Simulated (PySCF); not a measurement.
**C6H6FP (SMILES Cc1ccc(F)pc1): density, localisation and related maps**

```xyz
14

C    -2.0636   -0.3278    0.4461
C    -0.6356    0.0401    0.1466
C     0.3256   -0.9654   -0.0169
C     1.6614   -0.7208   -0.3270
C     2.1721    0.5557   -0.5039
F     3.4740    0.6552   -0.7947
P     1.2768    2.0505   -0.3706
C    -0.2790    1.3835    0.0074
H    -2.1332   -1.3015    0.9518
H    -2.6519   -0.3965   -0.4841
H    -2.5479    0.4257    1.0837
H     0.0139   -2.0062    0.1069
H     2.3575   -1.5579   -0.4370
H    -1.0696    2.1294    0.1527
```

Geometry: PBE0-D3(BJ)/def2-SVP.

All numbers below come from PBE0/def2-SVPD, SCF density, gas phase (PySCF 2.14.0).

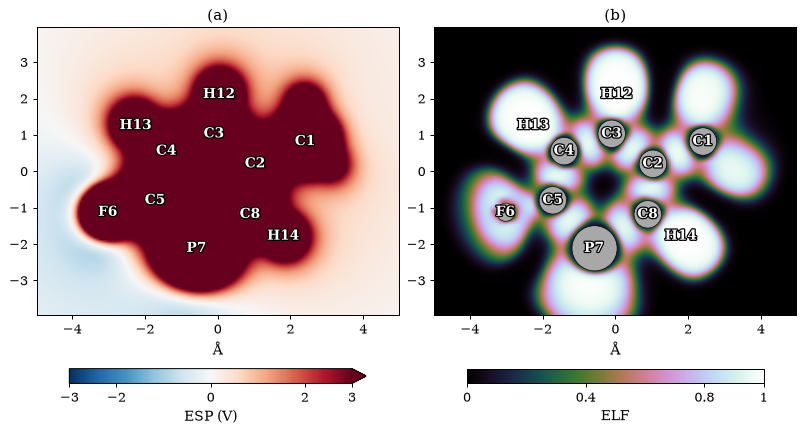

Figure 1. (a) electrostatic potential; (b) ELF on the plane of atoms C3, C2 and C8. Grey discs cover the atomic cores in the ELF map.

**What does the map show?**

- Atoms in the plane: C, F, P and H.
- C–F (1.34 Å): the ELF peaks at about 0.85 between the atoms; a shared but strongly polarised pair.
- C–C (1.39 Å): the ELF peaks at about 0.95 between the atoms; a covalent bond.
- C–P (1.73 Å): the ELF peaks at about 0.95 between the atoms (a covalent bond).
- C–H (1.09 Å): the ELF climbs to about 1 towards the hydrogen, as it does in any bond to H (an ordinary covalent bond to hydrogen).
- C–C (1.50 Å): the ELF peaks at about 0.95 between the atoms, as expected for localised, covalent bonding.
- The ELF also peaks beside P7 and F6, away from the bonds: lone-pair regions.
- In this plane, outside the dense part of the molecule, the potential is most negative (−0.8 V) near F6.

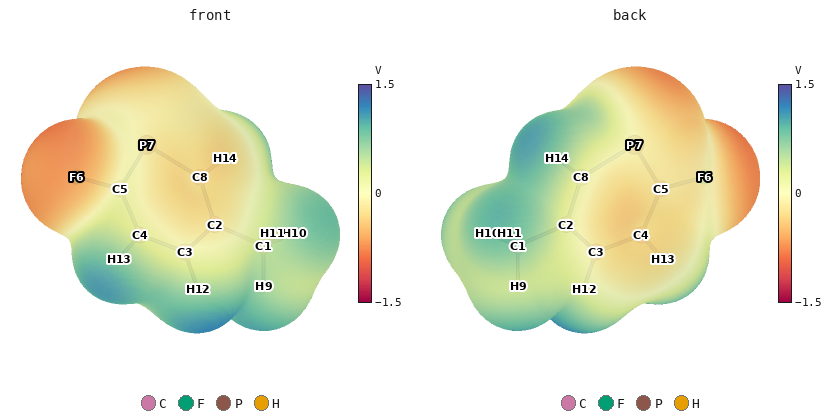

Figure 2. The molecular electrostatic potential painted on the density surface at 0.002 e/bohr³, seen from the front and from behind; red is negative and blue positive.

**Which sites attract a positive test charge, and which a negative one?**

A positive charge is drawn to the negative regions and a negative charge to the positive ones. The most negative region (about −0.8 V) lies over F6, the most positive (about +1.1 V) over H12 and H13.

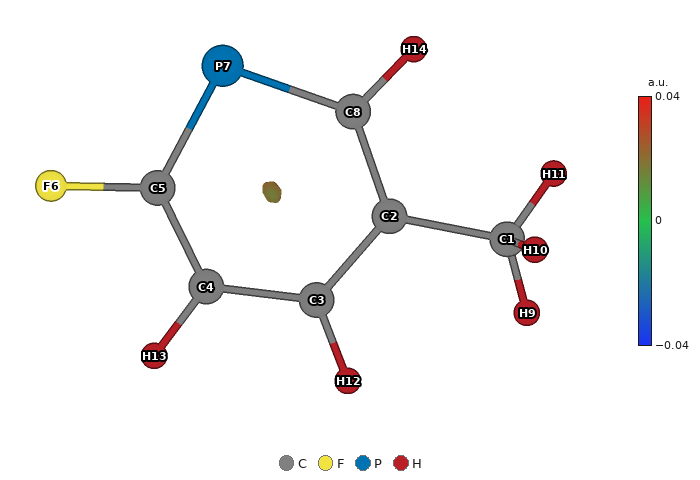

Figure 3. Non-covalent interaction (NCI) plot: the surface where the reduced density gradient is 0.4, for densities under 0.05 a.u., coloured by sign(λ₂)ρ; seen across its widest extent.

**Which non-covalent interactions does the plot reveal?**

Inside the ring or cage of C2, C3, C4, C5, P7 and C8: steric crowding (red).

The TDDFT PBE0/def2-SVPD run behind this (14 atoms in its input) took 4.1 min on one thread of Arm Neoverse V1, with a peak memory of 0.86 GiB. The host was shared, so the time is rough.
